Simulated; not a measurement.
# 61Al₂O₃–39P₂O₅ (mol %) glass before and after relaxation

A 61Al₂O₃–39P₂O₅ (mol %) glass at 2.78 g/cm³. The cell comes from a melt at 4000 K, run with the pair potential of Pedone and co-workers (2006) and cooled to 300 K at 50 K/ps. After that the atoms were relaxed with PBE in the fixed cell. At this density PBE finds a pressure of 1.6 GPa: the cell would rather grow. The plots compare the cell that the potential left with the relaxed one, as smoothed shares.

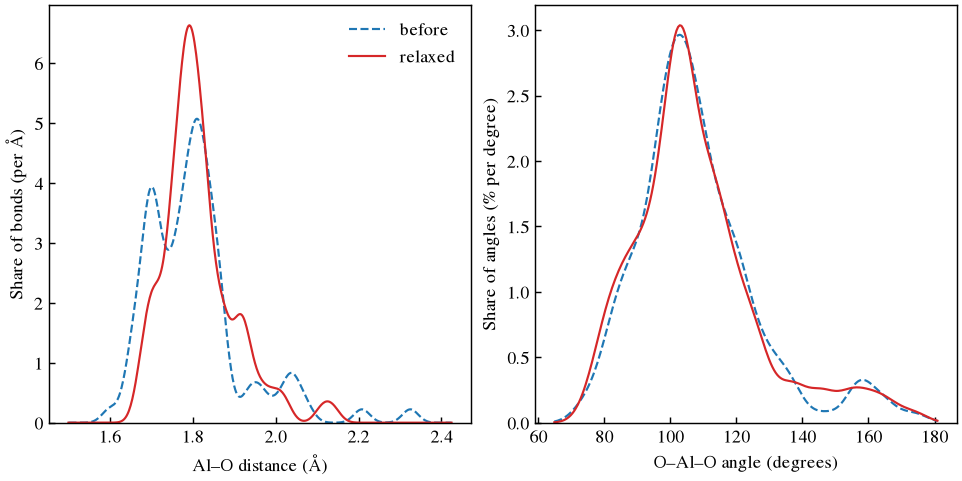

The mean Al–O bond goes from 1.804 to 1.816 Å, and its spread from 0.119 to 0.087 Å. The O–Al–O angles average 108.1° before and 108.1° after, with standard deviations of 18.4° and 19.3°. The relaxation frees 83 meV per atom; the start was a snapshot at 300 K, so about 39 meV of it is heat, and part of the first spread is thermal motion. One of the 22 Al atoms ends with another number of O neighbours.

Unless a measurement is named, the values are calculated.

Run times and hardware (PBE, Al11P7O34, 104 atoms, k-mesh 1×1×1, cutoff 420 eV), all on 4 threads of Intel Xeon 6975P-C (Granite Rapids), shared host:

| run | wall time |
| --- | --- |
| SCF | 5.3 s |
| relaxation of atoms | 53 s |
